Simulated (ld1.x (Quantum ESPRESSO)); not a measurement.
Ld1.x (Quantum ESPRESSO) 7.5 input:

```
 &input
   title='As', zed=33., rel=1, dft='PBE', iswitch=3,
   config='[Ar] 3d10 4s2 4p1.5 4d-2'
 /
 &inputp
   pseudotype=3, tm=.true., lloc=-1, rcloc=1.35,
   nlcc=.false.
 /
6
4S  1  0   2.00   0.00  1.15  1.55  0.0
4S  1  0   0.00  -1.65  1.15  1.55  0.0
4P  2  1   1.50   0.00  1.45  1.80  0.0
4P  2  1   0.00   2.25  1.45  1.80  0.0
4D  3  2  -2.00  -0.05  1.55  1.65  0.0
4D  3  2  -2.00   2.30  1.55  1.65  0.0
 &test
   configts(1)='4s2 4p1.5'
 /
```

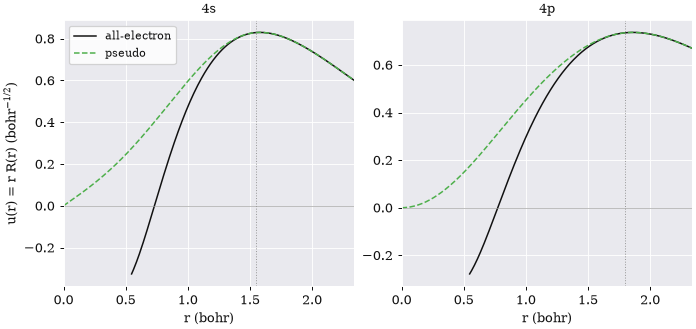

All-electron valence functions (solid) with their pseudo partners (dashed). Dotted lines mark the matching radii. The all-electron curves start outside the innermost oscillations, which aren't drawn.

Pseudo-waves: 4s has no node; 4p has no node.

- Cutoffs needed: 15 Ry and 25 Ry (the cutoffs, on a coarse ladder, from which the occupation-weighted sum of valence levels, in a spherical-Bessel basis at the reference potential, stays within 10 and 1 mRy of its value at 400 Ry)
- Ghost test: ghost state below the valence levels: d at -42.0 eV (spherical-Bessel basis up to 400 Ry, 20 bohr box)
- Largest excitation error: +149 meV (all-electron minus pseudo) for 4s1 4p0, out of 7 test configurations
- Lowest eigenvalue of the overlap operator: 0.47 (p channel)

Timing: the calculation behind this took 2.8 s of wall time on one thread (processor not recorded). The command was `ld1.x < As.in > As.out`.
